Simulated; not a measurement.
# P on W(110): the work function

The potential energy of an electron, averaged over planes parallel to the surface, for a clean slab of W(110) and one with P on its upper face (PBE). Zero is each slab's Fermi level.

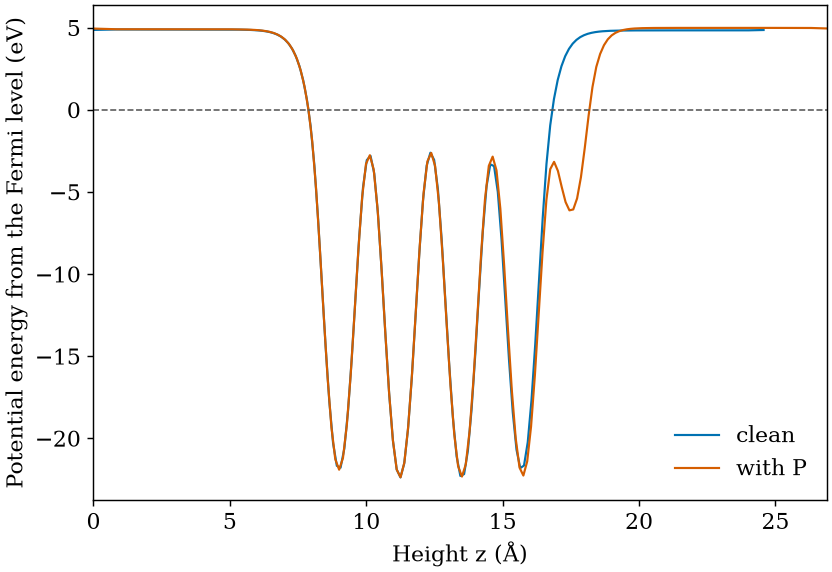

There is one P atom to 14.1 Å² of surface. P raises the work function of the covered face from 4.84 to 5.00 eV; the bare lower face of the same slab stays at 4.91 eV. A rise means that the layer carries a dipole with its negative end outwards, of 0.01 e Å for each adsorbate. The slopes at the cell's edges are the counter-step of the dipole correction.

Unless a measurement is named, the values are calculated.

What the underlying runs cost (PBE, cutoff 420 eV), all on 4 threads of Arm Neoverse V1, shared host:

| run | formula | atoms | k-mesh | wall time |
| --- | --- | --- | --- | --- |
| relaxation of atoms | W | 4 | 12×12×1 | 27 s |
| relaxation of atoms and DOS | PW8 | 18 | 6×6×1 | 8.8 min |
